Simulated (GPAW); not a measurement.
# Fe2 Ta2 Fe2 001: parallel and opposed starts, part 2 of 2

Does Fe2 Ta2 Fe2 001 prefer parallel or opposed moments, or none?

GPAW 26.7.0; PBE; plane waves with GPAW's PAW setups, scalar-relativistic.

So far. Step 2 (Start 1: ferro ++++): After 48 cycles the largest moment stands at 2.68 μB.

## Step 3: Order 2, typed as antiferro ++--

Reversing part of the moments tests the sign of the couplings between them.

order2.py

```python
import json
import numpy as np
from ase import Atoms
from ase.parallel import paropen, parprint
from gpaw import GPAW

atoms = Atoms(['Fe', 'Fe', 'Ta', 'Ta', 'Fe', 'Fe'],
    cell=[[3.303, 0.0, 0.0],
         [0.0, 3.303, 0.0],
         [0.0, 0.0, 18.544569]],
    scaled_positions=[[0.0, 0.0, 0.323545],
         [0.5, 0.5, 0.381869],
         [0.0, 0.0, 0.455516],
         [0.5, 0.5, 0.544484],
         [0.0, 0.0, 0.618131],
         [0.5, 0.5, 0.676455]],
    pbc=True,
    magmoms=[2.6, 2.6, 0.0, 0.0, -2.6, -2.6])
atoms.calc = GPAW(mode={'name': 'pw', 'ecut': 450},
    xc='PBE',
    kpts={'size': (20, 20, 1), 'gamma': True},
    occupations={'name': 'fermi-dirac', 'width': 0.05},
    convergence={'density': 1e-05, 'energy': 1e-05},
    maxiter=200,
    mixer={'name': 'pulay', 'beta': 0.03, 'nmaxold': 8, 'weight': 100},
    symmetry={'tolerance': 1e-4},
    txt='order2.txt')
e = atoms.get_potential_energy(force_consistent=True)
res = {'free_energy': e, 'energy_sigma0': atoms.get_potential_energy(), 'fermi_energy': atoms.calc.get_fermi_level()}
res['moments'] = atoms.get_magnetic_moments().tolist()
res['total'] = atoms.get_magnetic_moment()
parprint('site moments (muB):', np.round(res['moments'], 3))
parprint(f"total moment: {res['total']:.3f} muB")
parprint(f'free energy: {e:.6f} eV')
atoms.calc.write('order2.gpw')
with paropen('results.json', 'w') as f:
    json.dump(res, f)
```

The run is started by

```bash
$ OMP_NUM_THREADS=1 mpirun -n 4 gpaw python order2.py > order2.log
```

Numbers of over 12 decimals in the logs are rounded to 6 here.

What it wrote:

```text
site moments (muB): [ 2.674  2.08  -0.31   0.31  -2.08  -2.674]
total moment: 0.000 muB
free energy: -52.064486 eV

--- order2.txt ---
Input parameters:
  mode=PW(ecut=450),
  convergence={'density': 1e-05, 'energy': 1e-05},
  kpts=MonkhorstPack(size=(20, 20, 1), gamma=True),
  maxiter=200,
  mixer=Pulay(name='pulay', nmaxold=8, beta=0.03, weight=100, sigma=0.015, g_ss=None),
  occupations=Occupations(name='fermi-dirac', width=0.05),
  symmetry=Symmetry(tolerance=0.0001),
  xc=XC(name='PBE')

Diagonalizing LCAO Hamiltonian
Converting LCAO to pw mode
   .-------.
  /|       |
 * |       |
 | |       |
 | |       |
 | |       |
 | |       |
 | |       |
 | |  Fe   |
 | |       |
 | |       |
 Fe|  Ta   |
 | |       |
 | |       |
 | |       |
 Ta|  Fe   |
 | |       |
 | |       |
 Fe|       |
 | |       |
 | |       |
 | |       |
 | |       |
 | .-------.
 |/       /
 *-------*

Atoms  # Å, Bohr magnetons
|   | symbol |        x |        y |         z |    initial magnetic moments |
|---|--------|----------|----------|-----------|-----------------------------|
| 0 |     Fe | 0.000000 | 0.000000 |  6.000003 | ( 0.0000,  0.0000,  2.6000) |
| 1 |     Fe | 1.651500 | 1.651500 |  7.081596 | ( 0.0000,  0.0000,  2.6000) |
| 2 |     Ta | 0.000000 | 0.000000 |  8.447348 | ( 0.0000,  0.0000,  0.0000) |
| 3 |     Ta | 1.651500 | 1.651500 | 10.097221 | ( 0.0000,  0.0000,  0.0000) |
| 4 |     Fe | 0.000000 | 0.000000 | 11.462973 | ( 0.0000,  0.0000, -2.6000) |
| 5 |     Fe | 1.651500 | 1.651500 | 12.544566 | ( 0.0000,  0.0000, -2.6000) |

Unit cell  # Å
| periodic |        x |        y |         z |   lengths |    angles |
|----------|----------|----------|-----------|-----------|-----------|
|      yes | 3.303000 | 0.000000 |  0.000000 |  3.303000 | 90.000000 |
|      yes | 0.000000 | 3.303000 |  0.000000 |  3.303000 | 90.000000 |
|      yes | 0.000000 | 0.000000 | 18.544569 | 18.544569 | 90.000000 |

Number of symmetries: 8

BZ-sampling:
  Number of BZ points: 400
  Number of IBZ points: 66

  Monkhorst-Pack size: [20, 20, 1]
  Monkhorst-Pack shift: [0.025, 0.025, 0.0]

Plane wave coefficients: 4416
Cutoff: 450.000000 eV

Spin-components: 2 (collinear spins)
Bands:           39
Projectors:      36
Spin-degeneracy: 1
Datatype:        complex128

Parallelization:
  kpt:    4
  domain: 1
  band:   1

Density:
  Valence electrons: 58.0
  Components: 2
  Grid points: [18 18 96]
  Charge: 0.0  # |e|

Potential:
  Grid points: [18 18 96]

[... setups left out ...]
Reference energy: -986822.701202  # eV

eigensolver:
  PPCG
  Converge bands: occupied
  niter=2

density mixing:
  Pulay-Mixer
  Linear mixing parameters: 0.03
  Old densities: 8
  Fourier metric: weight=100, sigma=0.015

occupation numbers:
  Fermi-Dirac:
    width: 0.0500  # eV

poisson solver:
  ecut: 3600.000000  # eV

xc functional:
  name: PBE with 2 nearest neighbor stencil

convergence criteria:
- Maximum integral of absolute [dens]ity change: 1e-05 electrons / valence electron
- Maximum [total energy] change in last 3 cyles: 1e-05 eV / valence electron
- Maximum integral of absolute [eigenst]ate change: 4e-08 eV^2 / valence electron
maximum number of iterations: 200

SCF iterations
|iter     |      energy | eigst |  dens |  magmom |
|---------|-------------|-------|-------|---------|
|iter:   1|       0s |  -53.917071 | +0.25 |       |  +0.0000|
|iter:   2|      11s |  -53.402549 | -1.31 | -0.88 |  -0.0000|
|iter:   3|      21s |  -52.790678 | -1.68 | -0.95 |  +0.0000|
|iter:   4|      31s |  -51.848653 | -0.62 | -1.02 |  +0.0000|
|iter:   5|      42s |  -51.991963 | -1.62 | -1.18 |  +0.0000|
|iter:   6|      52s |  -51.846960 | -1.72 | -1.14 |  -0.0000|
|iter:   7|      62s |  -51.826046 | -2.87 | -1.29 |  -0.0000|
|iter:   8|      72s |  -51.982780 | -1.60 | -1.29 |  -0.0000|
|iter:   9|      82s |  -51.823974 | -1.74 | -1.39 |  +0.0000|
|iter:  10|      92s |  -51.859883 | -2.74 | -1.46 |  -0.0000|
[... 30 iterations left out ...]
|iter:  41|     388s |  -52.037190c| -7.67c| -4.19 |  -0.0000|
|iter:  42|     393s |  -52.037189c| -7.79c| -4.26 |  -0.0000|
|iter:  43|     403s |  -52.037187c| -7.44c| -4.30 |  +0.0000|
|iter:  44|     409s |  -52.037185c| -7.79c| -4.47 |  -0.0000|
|iter:  45|     413s |  -52.037184c| -7.96c| -4.56 |  +0.0000|
|iter:  46|     418s |  -52.037185c| -7.65c| -4.55 |  +0.0000|
|iter:  47|     423s |  -52.037186c| -7.94c| -4.73 |  +0.0000|
|iter:  48|     428s |  -52.037186c| -7.95c| -4.93 |  +0.0000|
|iter:  49|     433s |  -52.037186c| -8.56c| -4.97 |  +0.0000|
|iter:  50|     438s |  -52.037187c| -8.54c| -5.01c|  +0.0000|

Converged in 50 steps
Energy contributions relative to reference atoms: (reference = -986822.701202)

Energy contributions:
  Kinetic:          46.465485
  Coulomb:         -43.627666
  Zero:             -0.009598
  External:          0.000000
  Xc:              -54.838109
  Entropy:          -0.054599
  Spinorbit:         0.000000
  ----------------------------
  Free energy:     -52.064486
  Extrapolated:    -52.037187

dipole moment: (-27.965626, -27.965626, -0.000390)  # |e|*Ang

Total magnetic moment: (0.000000, 0.000000, 0.000000)

Local magnetic moments
|        x |        y |         z |
|----------|----------|-----------|
| 0.000000 | 0.000000 |  2.673717 |  # Fe   0
| 0.000000 | 0.000000 |  2.080077 |  # Fe   1
| 0.000000 | 0.000000 | -0.310473 |  # Ta   2
| 0.000000 | 0.000000 |  0.310473 |  # Ta   3
| 0.000000 | 0.000000 | -2.080077 |  # Fe   4
| 0.000000 | 0.000000 | -2.673717 |  # Fe   5

Fermi level: 2.314
Eigenvalues  # (at kpt = [-0.000, -0.000, 0.000])
| band index |      eig [eV] | occ [0-1] |      eig [eV] | occ [0-1] |
|------------|---------------|-----------|---------------|-----------|
|          0 |       -65.157 |     1.000 |       -65.157 |     1.000 |
|        ... |               |           |               |           |
|         22 |         0.718 |     1.000 |         0.718 |     1.000 |
|         23 |         1.341 |     1.000 |         1.341 |     1.000 |
|         24 |         1.354 |     1.000 |         1.354 |     1.000 |
|         25 |         1.536 |     1.000 |         1.536 |     1.000 |
|         26 |         2.033 |     0.996 |         2.033 |     0.996 |
|         27 |         2.033 |     0.996 |         2.033 |     0.996 |
|         28 |         2.207 |     0.895 |         2.207 |     0.895 |
|         29 |         2.207 |     0.895 |         2.207 |     0.895 |
|         30 |         2.391 |     0.178 |         2.391 |     0.178 |
|         31 |         3.180 |     0.000 |         3.180 |     0.000 |
|         32 |         3.461 |     0.000 |         3.461 |     0.000 |
|         33 |         3.493 |     0.000 |         3.493 |     0.000 |
|         34 |         3.493 |     0.000 |         3.493 |     0.000 |
|         35 |         3.510 |     0.000 |         3.510 |     0.000 |
|         36 |         4.497 |     0.000 |         4.497 |     0.000 |
|         37 |         4.501 |     0.000 |         4.501 |     0.000 |
|         38 |         4.534 |     0.000 |         4.534 |     0.000 |

No gap
No difference between direct/indirect transitions
```

Elapsed: 7.6 min, on 4 MPI ranks of Intel Xeon Platinum 8259CL at 2.50GHz (Skylake/Cascade Lake), shared host; peak memory 1.3 GiB.

Spin moment in the augmentation sphere by atom:

```tsv
atom	spin moment in the augmentation sphere (μB)
Fe1	2.67
Fe2	2.08
Ta3	-0.31
Ta4	0.31
Fe5	-2.08
Fe6	-2.67
```

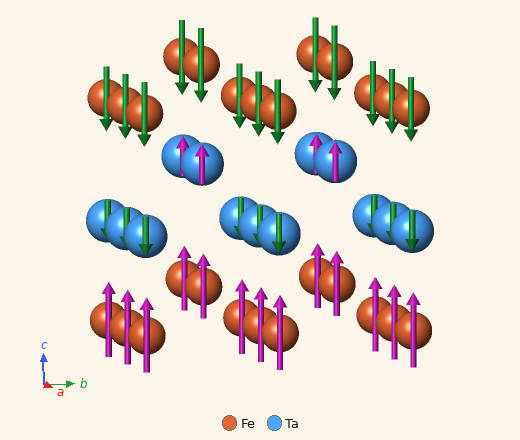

Spin moment in the augmentation sphere as arrows, the longest 2.67 μB. Up and down stand for the sign. Arrows give size and sign along the axis of quantisation, drawn up and down the page. Each arrow also spans its atom, so small moments look longer than they are. The two directions have two colours. 2×2×1 cells are drawn. Some periodic images of atoms are drawn too.

Read from the output:

- magnetization: 0 μB
- final state: antiferromagnetic

It lies 14.6 meV a seeded atom over the first start, and its largest moment is 2.67 μB against 2.68 μB.

## Step 4: The states side by side

These are free energies at a smearing of 0.05 eV, so its entropy term is in the differences. They are divided by the number of seeded atoms, so that cells of unlike size compare.

Orders:

```tsv
start	final state	typed order kept	energy over the lowest (meV a seeded atom)	largest site moment (μB)	net moment (μB a primitive cell)	mesh matched	CPU time (s)
ferro ++++	ferromagnetic	yes	0	2.682	8.989	yes	2201
antiferro ++--	antiferromagnetic	yes	14.61	2.674	0	yes	1833
```

## Step 5: Results

| Quantity | Value |
| --- | --- |
| lowest state found | ferromagnetic (typed ferro ++++) |
| largest site moment | 2.68 μB |
| next state | antiferromagnetic, 14.6 meV a seeded atom higher |

What this shows: The lowest state found is ferromagnetic, reached from the start ferro ++++, with moments up to 2.68 μB. The next state costs 15 meV a seeded atom. Only 2 starts are shown; other collinear patterns, canted and longer-period orders are not.

[Logs and program files are shortened in this print: banners, set-up blocks, solver, clock and traceback lines can be left out without a mark of their own.]

[Logs are printed without paths, hosts, clocks, repeated set-up lines and the standing remarks that a program may print on its own settings, such as how far it seeks lower states.]

[Hosts, paths, dates, database ids (printed as entryN), source tags and the programs' standing remarks are cut or masked in the printed files.]

[Where a cell is said to come from a database of computed structures, the database is the Materials Project.]
